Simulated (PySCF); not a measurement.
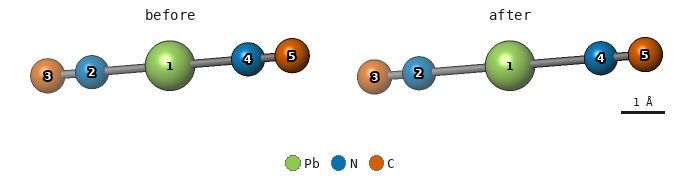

The structure of PbC$_{2}$N$_{2}$ (charge +2) before (left) and after (right) a relaxation, at one scale.

Style: ball-and-stick. Shown at a tilt.

Level of theory: RKS PBE, Pb def2-SVP with ECP60, N def2-SVP, C def2-SVP; non-relativistic Hamiltonian with scalar-relativistic core potentials; density fitting in PySCF 2.14.0. Set-up: symmetry kept (D∞h).

Q: Describe what moved and what it gained.

A: The energy falls by 17.7 kcal/mol in 5 geometry steps. The largest force component goes from 2.8 to 0.0035 eV/Å. The largest moves after the best rigid fit, 0.35 Å, are those of C3 and C5. By element the largest moves are C 0.35 Å, N 0.34 Å. Pb stays in place. Some distances before and after: Pb1–N2 2.083 → 2.425 Å, N2–C3 1.180 → 1.189 Å.

The PySCF run behind this (5 atoms in its input) took 17 s on 2 threads of Arm Neoverse V2. The host was shared with other jobs, which can slow a run.
